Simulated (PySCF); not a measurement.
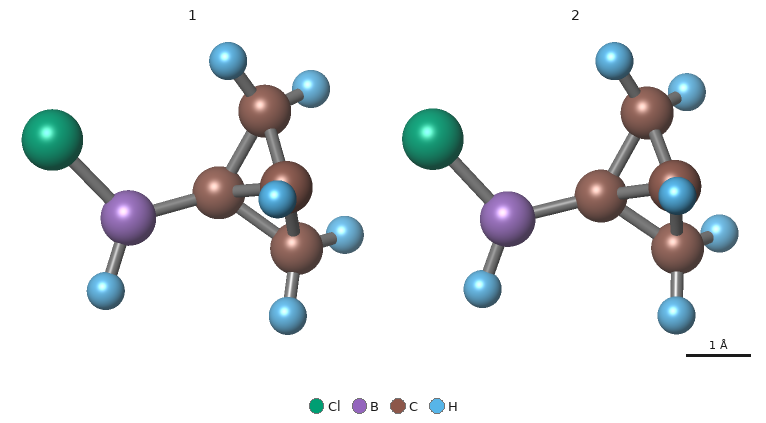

Two geometries of C$_{4}$H$_{6}$BCl, drawn at one scale. One is the start of a relaxation, the other its converged end. Style: ball-and-stick. Shown at a tilt.

These are results of PySCF 2.14.0, density-fitted response routines, PBE0-D3(BJ)/def2-SVP geometry optimisation, gas phase, not measurements. 

**Which geometry has the lower energy?**

Structure 1 is the relaxed one. The start comes from GFN2-xTB. Its atoms were then displaced at random by about 0.01 Å. Over 7 geometry steps the energy falls by 2.41 kcal/mol. The largest move after the best rigid fit is that of an H atom, 0.28 Å. Largest moves by element: H 0.28 Å, C 0.18 Å, Cl 0.16 Å, B 0.06 Å. Near-neighbour distances that change, for instance: C–C 1.470 → 1.510 Å, B–H 1.178 → 1.207 Å, C–H 1.081 → 1.099 Å, C–C 1.504 → 1.522 Å. Among the angles between lasting bonds that change: B–C–C 136.6° → 121.6°, B–C–C 132.1° → 128.0°, C–C–H 120.1° → 117.4°. Cost: 44 s on 1 thread of Arm Neoverse V1, with other jobs on the host.
